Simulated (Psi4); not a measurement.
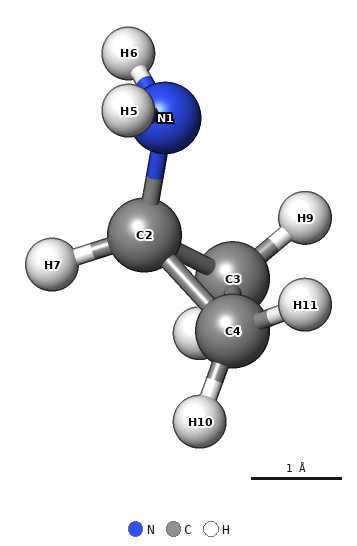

**Figure 1.** The structure (ball-and-stick view, seen at an oblique angle; atoms are numbered from 1 in the order of the input).

**Energy and gradient calculation, with input and output: C3H7N**

- system: C3H7N, SMILES NC1CC1
- method: B3LYP/6-31G*, RKS (Psi4 1.11)

The geometry comes from this level: PBE0-D4/def2-TZVP.

Input (c3h7n.json):
```
{
  "schema_name": "qcschema_input",
  "schema_version": 1,
  "molecule": {
    "schema_name": "qcschema_molecule",
    "schema_version": 2,
    "symbols": ["N", "C", "C", "C", "H", "H", "H", "H", "H", "H", "H"],
    "geometry": [-2.15676332, 1.74346132, -0.83017558, 0.30948045, 0.92551227, -0.07118598, 0.4353929, -1.20146897, 1.78492191, 1.12472719, -1.64071691, -0.92844134, -2.10976583, 2.55317117, -2.56288436, -2.86136661, 3.03223564, 0.39568975, 1.80438609, 2.33555031, 0.08033226, 1.92912691, -1.1854441, 3.18299799, -1.35619975, -1.95305085, 2.42536899, 3.09416197, -1.927823, -1.40281929, -0.21318, -2.68138909, -2.07380435],
    "molecular_charge": 0,
    "molecular_multiplicity": 1,
    "fix_symmetry": "c1",
    "fix_com": true,
    "fix_orientation": true
  },
  "driver": "gradient",
  "model": {
    "method": "b3lyp",
    "basis": "6-31G*"
  },
  "keywords": {
    "puream": false,
    "e_convergence": 1e-09,
    "d_convergence": 1e-08,
    "scf_type": "pk",
    "dft_radial_points": 99,
    "dft_spherical_points": 590
  }
}
```

Machine: 1 thread of AMD EPYC (Zen 3), 24 GiB of memory available, shared host.

Launch command:
```bash
psi4 --qcschema c3h7n.json -n 1 --memory 2200MB
```

Log:
```
Psi4 1.11 release

gradient() will perform analytic gradient computation.

   => Loading Basis Set <=

    Name: 6-31G*
    Role: ORBITAL
    Keyword: BASIS

         ---------------------------------------------------------
                                   SCF
                              RKS Reference
                        1 Threads,   2098 MiB Core
         ---------------------------------------------------------

  ==> Geometry <==

    Molecular point group: c1
    Full point group: C1

    Geometry (in Bohr), charge = 0, multiplicity = 1:

       Center              X                  Y                   Z               Mass
    ------------   -----------------  -----------------  -----------------  -----------------
         N           -2.156763320000     1.743461320000    -0.830175580000    14.003074004430
         C            0.309480450000     0.925512270000    -0.071185980000    12.000000000000
         C            0.435392900000    -1.201468970000     1.784921910000    12.000000000000
         C            1.124727190000    -1.640716910000    -0.928441340000    12.000000000000
         H           -2.109765830000     2.553171170000    -2.562884360000     1.007825032230
         H           -2.861366610000     3.032235640000     0.395689750000     1.007825032230
         H            1.804386090000     2.335550310000     0.080332260000     1.007825032230
         H            1.929126910000    -1.185444100000     3.182997990000     1.007825032230
         H           -1.356199750000    -1.953050850000     2.425368990000     1.007825032230
         H            3.094161970000    -1.927823000000    -1.402819290000     1.007825032230
         H           -0.213180000000    -2.681389090000    -2.073804350000     1.007825032230

  Running in c1 symmetry.

  Rotational constants: A =      0.54987  B =      0.22550  C =      0.19492 [cm^-1]
  Rotational constants: A =  16484.64207  B =   6760.26851  C =   5843.60194 [MHz]
  Nuclear repulsion =  125.756685795976182

  Charge       = 0
  Multiplicity = 1
  Electrons    = 32
  Nalpha       = 16
  Nbeta        = 16

  ==> Algorithm <==

  SCF Algorithm Type is PK.
  DIIS enabled.
  MOM disabled.
  Fractional occupation disabled.
  Guess Type is SAD.
  Energy threshold   = 1.00e-09
  Density threshold  = 1.00e-08
  Integral threshold = 1.00e-12

  ==> Primary Basis <==

  Basis Set: 6-31G*
    Blend: 6-31G*
    Number of shells: 38
    Number of basis functions: 74
    Number of Cartesian functions: 74
    Spherical Harmonics?: false
    Max angular momentum: 2

  ==> DFT Potential <==

   => LibXC <=

    Version 7.1.2

   => Composite Functional: B3LYP <=

    B3LYP Hyb-GGA Exchange-Correlation Functional

    Deriv               =              1
    GGA                 =           TRUE
    Meta                =          FALSE

    Exchange Hybrid     =           TRUE
    MP2 Hybrid          =          FALSE

   => Exchange Functionals <=

    0.0800   Slater exchange
    0.7200         Becke 88

   => Exact (HF) Exchange <=

    0.2000               HF

   => Correlation Functionals <=

    0.1900   Vosko, Wilk & Nusair (VWN5_RPA)
    0.8100   Lee, Yang & Parr

   => LibXC Density Thresholds  <==

    XC_HYB_GGA_XC_B3LYP:  1.00E-15

   => Molecular Quadrature <=

    Radial Scheme          =       TREUTLER
    Pruning Scheme         =           NONE
    Nuclear Scheme         =       TREUTLER

    Blocking Scheme        =         OCTREE
    BS radius alpha        =              1
    Pruning alpha          =              1
    Radial Points          =             99
    Spherical Points       =            590
    Total Points           =         600483
    Total Blocks           =           4266
    Max Points             =            256
    Max Functions          =             74
    Weights Tolerance      =       1.00E-15

  ==> Integral Setup <==

  Using in-core PK algorithm.
   Calculation information:
      Number of atoms:                  11
      Number of AO shells:              38
      Number of primitives:             88
      Number of atomic orbitals:        74
      Number of basis functions:        74

      Integral cutoff                 1.00e-12
      Number of threads:                 1

  Performing in-core PK
  Using 7703400 doubles for integral storage.
  We computed 271333 shell quartets total.
  Whereas there are 274911 unique shell quartets.

  ==> DiskJK: Disk-Based J/K Matrices <==

    J tasked:                  Yes
    K tasked:                  Yes
    wK tasked:                  No
    Memory [MiB]:              390
    Schwarz Cutoff:          1E-12

  Cached 100.0% of DFT collocation blocks in 1.155 [GiB].

  Minimum eigenvalue in the overlap matrix is 4.0383862513E-03.
  Reciprocal condition number of the overlap matrix is 5.3306920783E-04.
    Using symmetric orthogonalization.

  ==> Pre-Iterations <==

  SCF Guess: Superposition of Atomic Densities via on-the-fly atomic UHF (no occupation information).

   -------------------------
    Irrep   Nso     Nmo
   -------------------------
     A         74      74
   -------------------------
    Total      74      74
   -------------------------

  ==> Iterations <==

                        Total Energy        Delta E     RMS |[F,P]|

   @RKS iter SAD:  -172.90075955007921   -1.72901e+02   0.00000e+00
   @RKS iter   1:  -172.87222239668665    2.85372e-02   1.15953e-02 ADIIS/DIIS
   @RKS iter   2:  -172.64842963456721    2.23793e-01   1.47093e-02 ADIIS/DIIS
   @RKS iter   3:  -173.23863769731628   -5.90208e-01   6.80983e-04 ADIIS/DIIS
   @RKS iter   4:  -173.23919276698473   -5.55070e-04   5.01384e-04 ADIIS/DIIS
   @RKS iter   5:  -173.23981685900870   -6.24092e-04   7.94974e-05 DIIS
   @RKS iter   6:  -173.23983291477441   -1.60558e-05   1.19916e-05 DIIS
   @RKS iter   7:  -173.23983326670930   -3.51935e-07   2.62509e-06 DIIS
   @RKS iter   8:  -173.23983328150302   -1.47937e-08   1.28992e-06 DIIS
   @RKS iter   9:  -173.23983328555050   -4.04748e-09   8.56011e-08 DIIS
   @RKS iter  10:  -173.23983328557216   -2.16573e-11   1.24805e-08 DIIS
   @RKS iter  11:  -173.23983328557310   -9.37916e-13   1.76789e-09 DIIS
  Energy and wave function converged.

  ==> Post-Iterations <==

   Electrons on quadrature grid:
      Ntotal   =   31.9999978001 ; deviation = -2.200e-06

    Orbital Energies [Eh]
    ---------------------

    Doubly Occupied:

       1A    -14.309211     2A    -10.205688     3A    -10.173551
       4A    -10.173288     5A     -0.896851     6A     -0.809381
       7A     -0.592280     8A     -0.571416     9A     -0.500958
      10A     -0.473210    11A     -0.456196    12A     -0.388064
      13A     -0.356048    14A     -0.298282    15A     -0.278014
      16A     -0.229834

    Virtual:

      17A      0.091899    18A      0.121880    19A      0.132756
      20A      0.146500    21A      0.167601    22A      0.181395
      23A      0.181721    24A      0.238914    25A      0.265867
      26A      0.270576    27A      0.312472    28A      0.499286
      29A      0.562876    30A      0.567270    31A      0.598623
      32A      0.639686    33A      0.644183    34A      0.655904
      35A      0.696165    36A      0.737273    37A      0.745645
      38A      0.776525    39A      0.885324    40A      0.888206
      41A      0.892065    42A      0.916560    43A      0.940340
      44A      0.949683    45A      0.971538    46A      0.996756
      47A      1.155600    48A      1.254726    49A      1.330440
      50A      1.330525    51A      1.611964    52A      1.638652
      53A      1.778522    54A      1.844438    55A      1.869406
      56A      1.870282    57A      1.935875    58A      1.948451
      59A      2.143522    60A      2.186953    61A      2.237942
      62A      2.240458    63A      2.309676    64A      2.475215
      65A      2.476322    66A      2.514794    67A      2.598173
      68A      2.668580    69A      2.752012    70A      2.816323
      71A      3.797914    72A      4.150016    73A      4.408673
      74A      4.458862

    Final Occupation by Irrep:
              A
    DOCC [    16 ]
    NA   [    16 ]
    NB   [    16 ]

  @RKS Final Energy:  -173.23983328557310

   => Energetics <=

    Nuclear Repulsion Energy =            125.7566857959761819
    One-Electron Energy =                -481.5345428972876789
    Two-Electron Energy =                 203.4558086152257488
    DFT Exchange-Correlation Energy =     -20.9177847994873503
    Empirical Dispersion Energy =           0.0000000000000000
    VV10 Nonlocal Energy =                  0.0000000000000000
    Total Energy =                       -173.2398332855730985

Computation Completed

Properties will be evaluated at   0.000000,   0.000000,   0.000000 [a0]

Properties computed using the SCF density matrix

 Multipole Moments:

 ------------------------------------------------------------------------------------
     Multipole            Electronic (a.u.)      Nuclear  (a.u.)        Total (a.u.)
 ------------------------------------------------------------------------------------

 L = 1.  Multiply by 2.5417464519 to convert [e a0] to [Debye]
 Dipole X            :          3.7814903           -3.5925772            0.1889131
 Dipole Y            :         -0.3913241            0.8774377            0.4861135
 Dipole Z            :          1.0238594           -1.0545805           -0.0307211
 Magnitude           :                                                    0.5224350

 ------------------------------------------------------------------------------------

	total time  =         16 seconds =       0.27 minutes

         ------------------------------------------------------------
                                   SCF GRAD
         ------------------------------------------------------------

  ==> Geometry <==

    Molecular point group: c1
    Full point group: C1

    Geometry (in Bohr), charge = 0, multiplicity = 1:

       Center              X                  Y                   Z               Mass
    ------------   -----------------  -----------------  -----------------  -----------------
         N           -2.156763320000     1.743461320000    -0.830175580000    14.003074004430
         C            0.309480450000     0.925512270000    -0.071185980000    12.000000000000
         C            0.435392900000    -1.201468970000     1.784921910000    12.000000000000
         C            1.124727190000    -1.640716910000    -0.928441340000    12.000000000000
         H           -2.109765830000     2.553171170000    -2.562884360000     1.007825032230
         H           -2.861366610000     3.032235640000     0.395689750000     1.007825032230
         H            1.804386090000     2.335550310000     0.080332260000     1.007825032230
         H            1.929126910000    -1.185444100000     3.182997990000     1.007825032230
         H           -1.356199750000    -1.953050850000     2.425368990000     1.007825032230
         H            3.094161970000    -1.927823000000    -1.402819290000     1.007825032230
         H           -0.213180000000    -2.681389090000    -2.073804350000     1.007825032230

  Nuclear repulsion =  125.756685795976182

  ==> Basis Set <==

  Basis Set: 6-31G*
    Blend: 6-31G*
    Number of shells: 38
    Number of basis functions: 74
    Number of Cartesian functions: 74
    Spherical Harmonics?: false
    Max angular momentum: 2

  ==> DirectJKGrad: Integral-Direct SCF Gradients <==

    Gradient:                    1
    J tasked:                  Yes
    K tasked:                  Yes
    wK tasked:                  No
    Integrals threads:           1
    Schwarz Cutoff:          1E-12

  ==> DFT Potential <==

   => LibXC <=

    Version 7.1.2

   => Composite Functional: B3LYP <=

    B3LYP Hyb-GGA Exchange-Correlation Functional

    Deriv               =              1
    GGA                 =           TRUE
    Meta                =          FALSE

    Exchange Hybrid     =           TRUE
    MP2 Hybrid          =          FALSE

   => Exchange Functionals <=

    0.0800   Slater exchange
    0.7200         Becke 88

   => Exact (HF) Exchange <=

    0.2000               HF

   => Correlation Functionals <=

    0.1900   Vosko, Wilk & Nusair (VWN5_RPA)
    0.8100   Lee, Yang & Parr

   => LibXC Density Thresholds  <==

    XC_HYB_GGA_XC_B3LYP:  1.00E-15

   => Molecular Quadrature <=

    Radial Scheme          =       TREUTLER
    Pruning Scheme         =           NONE
    Nuclear Scheme         =       TREUTLER

    Blocking Scheme        =         OCTREE
    BS radius alpha        =              1
    Pruning alpha          =              1
    Radial Points          =             99
    Spherical Points       =            590
    Total Points           =         600483
    Total Blocks           =           4266
    Max Points             =            256
    Max Functions          =             74
    Weights Tolerance      =       1.00E-15

  -Total Gradient:
     Atom            X                  Y                   Z
    ------   -----------------  -----------------  -----------------
       1        0.005991378765     0.004359492641     0.000811470957
       2       -0.002090030786    -0.006892406541     0.000587007848
       3        0.000920973483     0.002916115018    -0.006531679474
       4       -0.002012931753     0.004784625584     0.005008180809
       5       -0.000319023820    -0.002714452105     0.004076570721
       6        0.001412778154    -0.003815590558    -0.002738012325
       7       -0.002555246157    -0.002226601943    -0.000288837861
       8       -0.001539792829     0.000228951549    -0.002343714305
       9        0.001705119109     0.001030538344    -0.001422238947
      10       -0.002430170744     0.000796875819     0.001167795942
      11        0.000918734274     0.001531829486     0.001674011868

	total time  =          4 seconds =       0.07 minutes

    Psi4 run time: 0:00:20.05
```

File result.json:
```
{
 "driver": "gradient",
 "model": {
  "method": "b3lyp",
  "basis": "6-31G*"
 },
 "success": true,
 "return_result": [0.005991378765275182, 0.004359492640552104, 0.0008114709570943143, -0.002090030785691418, -0.006892406541088664, 0.0005870078477785892, 0.000920973482941163, 0.002916115018394602, -0.006531679474239577, -0.002012931753140712, 0.004784625584315014, 0.005008180808566055, -0.0003190238203262469, -0.0027144521051025022, 0.004076570720954936, 0.0014127781539825385, -0.0038155905583157346, -0.002738012324897149, -0.0025552461573635776, -0.0022266019431948503, -0.00028883786123798036, -0.001539792828934211, 0.00022895154893133856, -0.0023437143045604014, 0.0017051191092419815, 0.0010305383436687021, -0.0014222389474228825, -0.0024301707444348564, 0.000796875819211576, 0.0011677959420354558, 0.0009187342739358784, 0.0015318294859691522, 0.001674011867716041],
 "properties": {
  "calcinfo_nbasis": 74,
  "calcinfo_nmo": 74,
  "calcinfo_nalpha": 16,
  "calcinfo_nbeta": 16,
  "calcinfo_natom": 11,
  "nuclear_repulsion_energy": 125.75668579597618,
  "return_energy": -173.2398332855731,
  "return_gradient": [0.005991378765275182, 0.004359492640552104, 0.0008114709570943143, -0.002090030785691418, -0.006892406541088664, 0.0005870078477785892, 0.000920973482941163, 0.002916115018394602, -0.006531679474239577, -0.002012931753140712, 0.004784625584315014, 0.005008180808566055, -0.0003190238203262469, -0.0027144521051025022, 0.004076570720954936, 0.0014127781539825385, -0.0038155905583157346, -0.002738012324897149, -0.0025552461573635776, -0.0022266019431948503, -0.00028883786123798036, -0.001539792828934211, 0.00022895154893133856, -0.0023437143045604014, 0.0017051191092419815, 0.0010305383436687021, -0.0014222389474228825, -0.0024301707444348564, 0.000796875819211576, 0.0011677959420354558, 0.0009187342739358784, 0.0015318294859691522, 0.001674011867716041],
  "scf_one_electron_energy": -481.5345428972877,
  "scf_two_electron_energy": 203.45580861522575,
  "scf_xc_energy": -20.91778479948735,
  "scf_dipole_moment": [0.18891305415861526, 0.48611353974881455, -0.0307210944522176],
  "scf_total_energy": -173.2398332855731,
  "scf_total_gradient": [0.005991378765275182, 0.004359492640552104, 0.0008114709570943143, -0.002090030785691418, -0.006892406541088664, 0.0005870078477785892, 0.000920973482941163, 0.002916115018394602, -0.006531679474239577, -0.002012931753140712, 0.004784625584315014, 0.005008180808566055, -0.0003190238203262469, -0.0027144521051025022, 0.004076570720954936, 0.0014127781539825385, -0.0038155905583157346, -0.002738012324897149, -0.0025552461573635776, -0.0022266019431948503, -0.00028883786123798036, -0.001539792828934211, 0.00022895154893133856, -0.0023437143045604014, 0.0017051191092419815, 0.0010305383436687021, -0.0014222389474228825, -0.0024301707444348564, 0.000796875819211576, 0.0011677959420354558, 0.0009187342739358784, 0.0015318294859691522, 0.001674011867716041],
  "scf_iterations": 11
 }
}
```

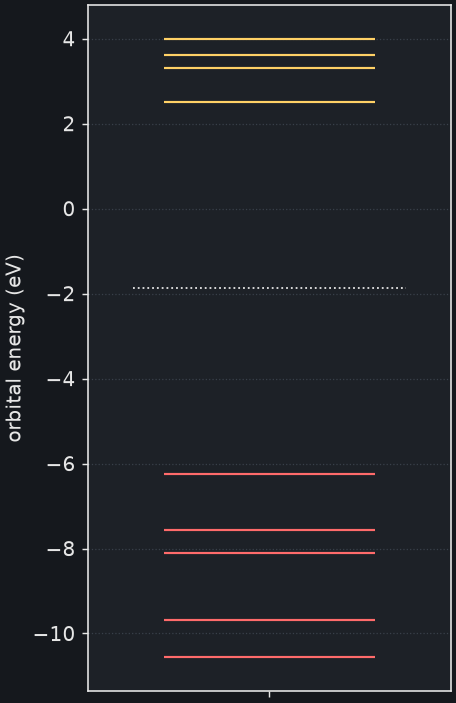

**Figure 2.** Orbital energies near the frontier; the dotted line parts filled from empty levels, and levels within 0.02 eV of each other stand side by side. Highest filled −6.25 eV, lowest empty 2.50 eV, 8.75 eV apart.

Results in brief:

```csv
quantity,value
outcome,converged
total energy,−173.239833 hartree
basis functions,74
largest force,0.383 eV/Å
HOMO,−6.25 eV
LUMO,2.50 eV
dipole moment,1.33 D
wall time,22 s
peak memory,1.5 GiB
```
